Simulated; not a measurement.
# Offsets and T(E) for LiH/LiF, part 2 of 6

Is the second crystal in LiH/LiF a barrier for electrons, for holes, or both? The lead is LiH rock salt(001) and the layer set into it LiF rock salt(001), on a common net of side 2.878 Å (+1.5 % and +0.0 % against typed lattice constants near PBE's). Layer spacings come from each crystal relaxed along the normal on that net, and the joins take the mean spacing. The first steps treat the bulk crystals alone. r2SCAN has lattice constants of its own, so the true strain differs.

r2SCAN DFT, plane waves, PAW files (the session's first sound run).

So far. Step 3 (Band edges, strain 0, crystal LiF rock salt(001)): The searched edges give 10.0 eV, as on the mesh.

The structure was built from a prototype and need not be the compound's stable phase.

### Step 4. Relaxing along the normal, strain 0.015, crystal LiH rock salt(001)

System of this step: LiH. The structure is tetragonal, space group I4/mmm (No. 139). The conventional cell has a = 2.878 Å, b = 2.878 Å, c = 3.968 Å, α = 90.00°, β = 90.00°, γ = 90.00°. H has 6 Li at 1.98 to 2.04 Å nearest. Li has 6 H at 1.98 to 2.04 Å nearest. Farther neighbours are not listed.

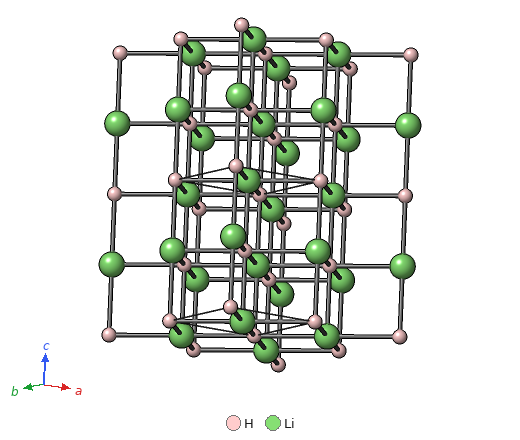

The cell of this step (hydrogen pink, lithium green). 2×2×2 cells are drawn. Some periodic images of atoms are drawn too.

The crystal is held to the common net and relaxed along the normal.

File input.yaml:

```yaml
crystal:
  lattice:
    - [2.878, 0.0, 0.0]
    - [0.0, 2.878, 0.0]
    - [0.0, 0.0, 3.9679253572]
  atoms:
    - { symbol: H, position: [0.0, 0.0, 0.0] }
    - { symbol: Li, position: [0.5, 0.5, 0.0] }
    - { symbol: H, position: [0.5, 0.5, 0.5] }
    - { symbol: Li, position: [0.0, 0.0, 0.5] }
kpoints:
  mp_grid: { grid: [8, 8, 6] }
scf:
  occupations: { method: fixed }
  max_iter: 120
hamiltonian:
  xc: r2scan
output: {}
relax:
  f_tol: 0.01
  max_steps: 40
  cell: { fix: [a, b, angles] }
```

Run with:

```sh
> dft run input.yaml --threads 4 --pin off --max-ram 10240MiB --backend cpu --events-out ev --progress --plain --runs-dir out
```

Numbers of over 12 decimals in the logs are rounded to 6 here.

The log of the run:

```text
[...]
Crystal: 4 atoms, lattice volume = 32.866 Å³
Basis set: ecut = 500 eV, 839 PW (Γ), exchange–correlation on 96×96×120 points (64 copies of the dense FFT grid, shifted against one another)
Bands: 8, of which v1, the nominal top of the filled ones, is band 4 counted from 1 (3 counted from 0)
Symmetry: 32 space group operations
[...]
k-points: 60 of 384
[...]
SCF iter   1: F=—  HF=-443.950002 eV  |F-HF|=—  |Δ(HF+E_count)|=         —  Δρ=3.38e-3  dr2=2.68e-3  dr2_τ=3.94e-3  ethr=1.77e-3  ⟨swp⟩=3.4  Hψ=2694  notcnv=0  defer=105
[...]
SCF iter   6: F=-444.027335 eV  HF=-444.027335 eV  |F-HF|=1.29e-9  |Δ(HF+E_count)|=   1.07e-7  Δρ=9.02e-6  dr2=2.56e-8  dr2_τ=2.57e-10  ethr=1.25e-9  ⟨swp⟩=3.2  Hψ=1213  notcnv=0
SCF 1 converged in 6 iterations: F = -444.027335 eV  dr2 = 2.56e-8
[...]
relax step   1: F+E_penalty+E_count = -444.02733496 eV  Δ(F+E_penalty+E_count) = +0.000e0 eV  max|allowed force component| = 6.706e-31 eV/Å  Δτ_max = 0.0000 Å  P = -0.744 GPa  Ω = 32.866 Å³  fix = [a, b, alpha, beta, gamma]  reactions: a -1.309, b -1.309 GPa  (6 SCF iters, dr2 threshold 1.00e-7 eV, accepted)
Crystal: 4 atoms, lattice volume = 32.960 Å³
[...]
SCF iter   3: F=-444.027467 eV  HF=-444.027467 eV  |F-HF|=1.95e-8  |Δ(HF+E_count)|=   5.88e-7  Δρ=1.45e-5  dr2=4.86e-8  dr2_τ=1.29e-9  ethr=4.65e-9  ⟨swp⟩=2.1  Hψ=1560  notcnv=0
SCF 2 converged in 3 iterations: F = -444.027467 eV  dr2 = 4.86e-8
relax step   2: F+E_penalty+E_count = -444.02746666 eV  Δ(F+E_penalty+E_count) = -1.317e-4 eV  max|allowed force component| = 4.152e-31 eV/Å  Δτ_max = 0.0000 Å  P = -0.849 GPa  Ω = 32.960 Å³  energy of the carried Pulay correction = -2.275e-5 eV  fix = [a, b, alpha, beta, gamma]  reactions: a -1.342, b -1.342 GPa  (3 SCF iters, dr2 threshold 3.72e-7 eV, accepted)
Crystal: 4 atoms, lattice volume = 33.013 Å³
[...]
SCF iter   3: F=-444.027478 eV  HF=-444.027478 eV  |F-HF|=5.98e-9  |Δ(HF+E_count)|=   3.10e-7  Δρ=7.88e-6  dr2=1.52e-8  dr2_τ=3.72e-10  ethr=6.03e-10  ⟨swp⟩=2.1  Hψ=1565  notcnv=0
SCF 3 converged in 3 iterations: F = -444.027478 eV  dr2 = 1.52e-8
relax step   3: F+E_penalty+E_count = -444.02747766 eV  Δ(F+E_penalty+E_count) = -1.100e-5 eV  max|allowed force component| = 4.807e-31 eV/Å  Δτ_max = 0.0000 Å  P = -0.907 GPa  Ω = 33.013 Å³  energy of the carried Pulay correction = -3.554e-5 eV  fix = [a, b, alpha, beta, gamma]  reactions: a -1.362, b -1.362 GPa  (3 SCF iters, dr2 threshold 4.83e-8 eV, accepted)
[...]
SCF iter   4: F=-444.027513 eV  HF=-444.027513 eV  |F-HF|=1.99e-10  |Δ(HF+E_count)|=  9.99e-10  Δρ=3.73e-7  dr2=1.88e-11  dr2_τ=1.56e-12  ethr=1.00e-12  ⟨swp⟩=4.0  Hψ=1308  notcnv=0
SCF 4 converged in 4 iterations: F = -444.027513 eV  dr2 = 1.88e-11
relax step   4: F+E_penalty+E_count = -444.02751299 eV  Δ(F+E_penalty+E_count) = -3.534e-5 eV  max|allowed force component| = 2.850e-31 eV/Å  Δτ_max = 0.0000 Å  P = -0.906 GPa  Ω = 33.013 Å³  fix = [a, b, alpha, beta, gamma]  reactions: a -1.362, b -1.362 GPa  stress off target by 5.56e-3 GPa on what of the cell is left free  SCF on the basis re-selected at this cell (its energy is not comparable with the rows above)  (4 SCF iters)
[...]
SCF converged after 4 iterations
Free energy (F): -444.027513 eV
[...]
Internal energy: -444.027513 eV  (E = F + TS)
E sigma→0 (E₀):  -444.027513 eV
Fermi energy:    0.421879 eV
[...]
--- Stress (GPa, compression-positive) ---
       -1.361513      -0.000000       0.000000
       -0.000000      -1.361513       0.000000
        0.000000       0.000000       0.005563
  P = ⅓ Tr σ = -0.9058 GPa (-9.058 kbar)
--- Relaxed structure (3 steps of the walk, 3 accepted, 1 SCFs on fresh bases) ---
[...]
cell:  # Å, volume = 33.0134 Å³
    - [2.878, 0, 0.0]
    - [0, 2.878, 0.0]
    - [0.0, 0.0, 3.985740]
  atoms:
    - { symbol: H, position: [0, 0, 0.0] }
    - { symbol: Li, position: [0.5, 0.5, 0.0] }
    - { symbol: H, position: [0.5, 0.5, 0.500000] }
    - { symbol: Li, position: [0, 0, 0.500000] }
```

The job ended after 2.2 s (4 threads of Intel Xeon Platinum 8259CL at 2.50GHz (Skylake/Cascade Lake), shared host; peak memory 0.38 GiB; 7 s of CPU time).

The steps of the relaxation:

| step | energy less that of the first step (eV) | largest force component (eV/Å) | pressure (GPa) | volume (Å³) |
| --- | --- | --- | --- | --- |
| 1 | 0.0000 | 0.0000 | -0.74 | 32.87 |
| 2 | -0.0001 | 0.0000 | -0.85 | 32.96 |
| 3 | -0.0001 | 0.0000 | -0.91 | 33.01 |
| 4* | -0.0002 | 0.0000 | -0.91 | 33.01 |

Relaxation steps marked * repeat the geometry before them on a plane-wave basis chosen anew for their cell, so energy and pressure can jump there.

The run keeps the 32 symmetry operations that it works with, so distortions that break them were not tested.

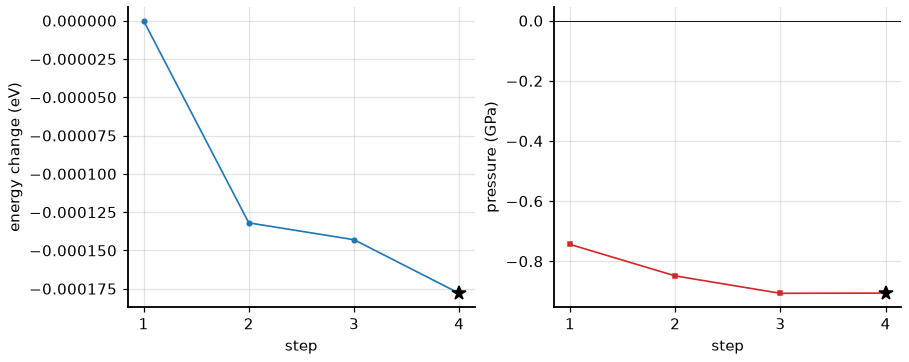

Energy and pressure along the relaxation. Stars mark steps on a basis chosen anew.

| conventional cell, symmetrised | before | after | change |
| --- | --- | --- | --- |
| a (Å) | 2.878 | 2.878 | +0.0 % |
| b (Å) | 2.878 | 2.878 | +0.0 % |
| c (Å) | 3.968 | 3.986 | +0.4 % |
| volume (Å³/atom) | 8.22 | 8.25 | +0.4 % |

The relaxed structure:

```xyz
4
Lattice="2.8780 0.0000 0.0000 0.0000 2.8780 0.0000 0.0000 0.0000 3.9857" Properties=species:S:1:pos:R:3 pbc="T T T"
H     0.0000    0.0000    0.0000
Li    1.4390    1.4390    0.0000
H     1.4390    1.4390    1.9929
Li    0.0000    0.0000    1.9929
```

This step gave:

* free energy: -444.0275 eV
* Fermi energy: 0.4219 eV
* pressure: -0.9058 GPa

The cell grew by 0.4 % in volume.

### Step 5. The bulk crystal and its band edges, strain 0.015, crystal LiH rock salt(001)

The band edges of the next crystal.

Changes to input.yaml since step 4:

```diff
@@ -4,3 +4,3 @@
     - [0.0, 2.878, 0.0]
-    - [0.0, 0.0, 3.9679253572]
+    - [0.0, 0.0, 3.9857397577]
   atoms:
@@ -12,2 +12,3 @@
   mp_grid: { grid: [8, 8, 6] }
+  band_path: { path: [VBM, CBM], npoints: 24 }
 scf:
@@ -17,6 +18,7 @@
   xc: r2scan
-output: {}
-relax:
-  f_tol: 0.01
-  max_steps: 40
-  cell: { fix: [a, b, angles] }
+output:
+  eigenvalues: true
+checkpoint:
+  write: LiH.run
+  compress: false
+  write_wavefunctions: false
```

The log of the run:

```text
[...]
Crystal: 4 atoms, lattice volume = 33.013 Å³
Basis set: ecut = 500 eV, 839 PW (Γ), exchange–correlation on 96×96×120 points (64 copies of the dense FFT grid, shifted against one another)
Bands: 8, of which v1, the nominal top of the filled ones, is band 4 counted from 1 (3 counted from 0)
Symmetry: 32 space group operations
[...]
k-points: 60 of 384
[...]
SCF iter   1: F=—  HF=-443.950438 eV  |F-HF|=—  |Δ(HF+E_count)|=         —  Δρ=3.38e-3  dr2=2.68e-3  dr2_τ=3.88e-3  ethr=1.77e-3  ⟨swp⟩=3.4  Hψ=2696  notcnv=0  defer=105
[...]
SCF iter   6: F=-444.027513 eV  HF=-444.027513 eV  |F-HF|=1.08e-9  |Δ(HF+E_count)|=   1.04e-7  Δρ=8.98e-6  dr2=2.55e-8  dr2_τ=2.58e-10  ethr=1.25e-9  ⟨swp⟩=4.0  Hψ=2075  notcnv=0
SCF 1 converged in 6 iterations: F = -444.027513 eV  dr2 = 2.55e-8
[...]
SCF converged after 6 iterations
Free energy (F): -444.027513 eV
[...]
Internal energy: -444.027513 eV  (E = F + TS)
E sigma→0 (E₀):  -444.027513 eV
Fermi energy:    0.422023 eV
[...]
--- Band table (eV; the first three rows and the last of 60) ---
[...]
```

Run time: 1.7 s. Hardware: 4 threads; peak memory 0.36 GiB; 5.5 s of CPU time.

Numbers from this step:

* Fermi energy: 0.4220 eV
* gap on the k-mesh: 3.444 eV
* gap on path: 3.444 eV, by band count; negative where bands overlap
* edge places on path: 0, 1.544 1/A along the path

The electronic bands at the labelled points (eV, zero at the Fermi level (highest filled level under fixed occupations); v1 is the highest filled band, c1 the lowest empty one):

| point | v2 | v1 | c1 | c2 | c3 |
| --- | --- | --- | --- | --- | --- |
| VBM | -5.54 | 0.00 | 3.73 | 11.26 | 11.26 |
| CBM | -0.16 | -0.16 | 3.44 | 3.44 | 11.52 |

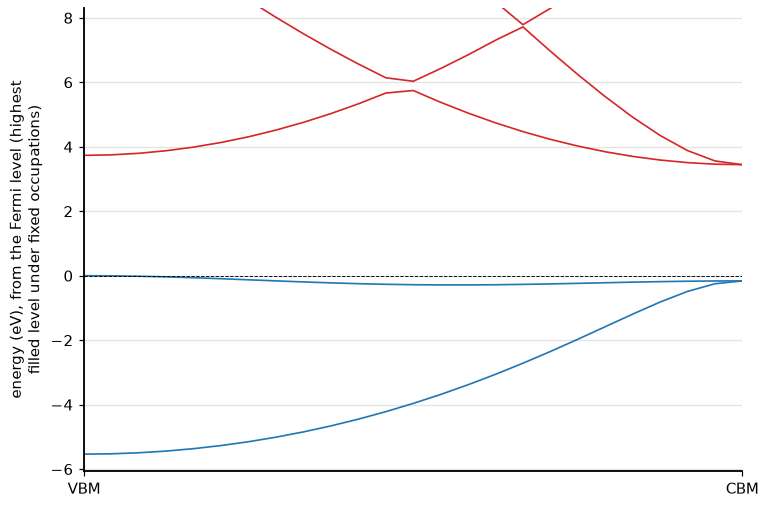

Electronic bands along the path; lines of filled and empty bands in two colours.

The searched edges give 3.44 eV, as on the mesh.

(Continued in part 3 of 6.)

[Logs are printed without paths, hosts, clocks, repeated set-up lines and the standing remarks that a program may print on its own settings, such as how far it seeks lower states.]

[Hosts, paths, dates, database ids (printed as entryN), source tags and the programs' standing remarks are cut or masked in the printed files.]
